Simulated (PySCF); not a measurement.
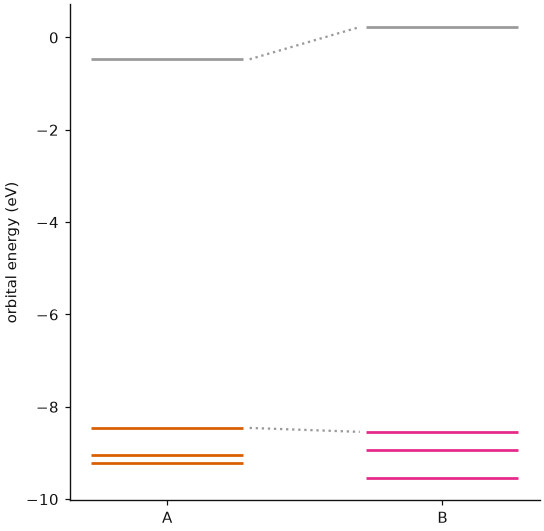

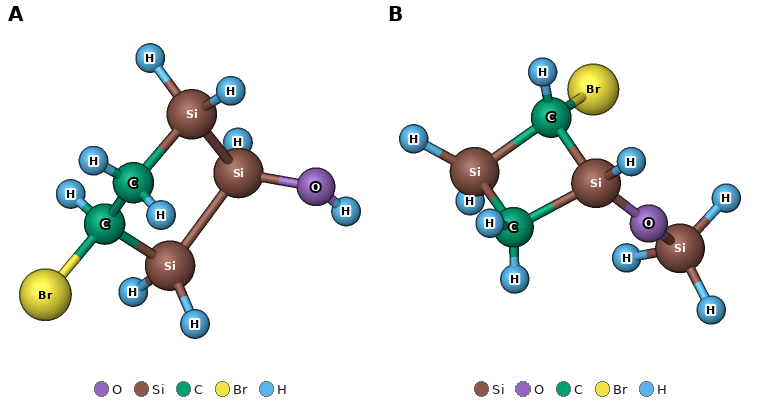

Related molecules: A is C₂H₉BrOSi₃, SMILES O[Si@@H]1[SiH2]C[C@H](Br)[SiH2]1; B is C₂H₉BrOSi₃, SMILES [SiH3]O[Si@@H]1C[SiH2][C@@H]1Br. Frontier orbital energies, CAM-B3LYP/def2-SVPD, PySCF, at a GFN2-xTB geometry (no frequency check); drawn are at most three filled levels and, in grey, the LUMO with any level within 0.03 eV of it; dotted lines join the HOMOs and the LUMOs.

**What does the change do to the frontier levels?**

From A to B the HOMO falls by 0.08 eV and the LUMO rises by 0.70 eV, so the separation goes from 7.99 to 8.77 eV.

Limits of at least one run: empty levels above zero depend strongly on the basis; one conformer of a flexible molecule; spin-orbit coupling is left out, and with Br it can shift these levels and split any degenerate set; the tight-binding geometry is rougher than a DFT one and adds to the error.

Of two timed runs behind this (TDDFT CAM-B3LYP/def2-SVPD; inputs of 16 atoms), the shorter took 2.1 min of wall time and the longer 2.5 min, on one thread of Arm Neoverse N1. The hosts were shared with other jobs, which can slow a run.
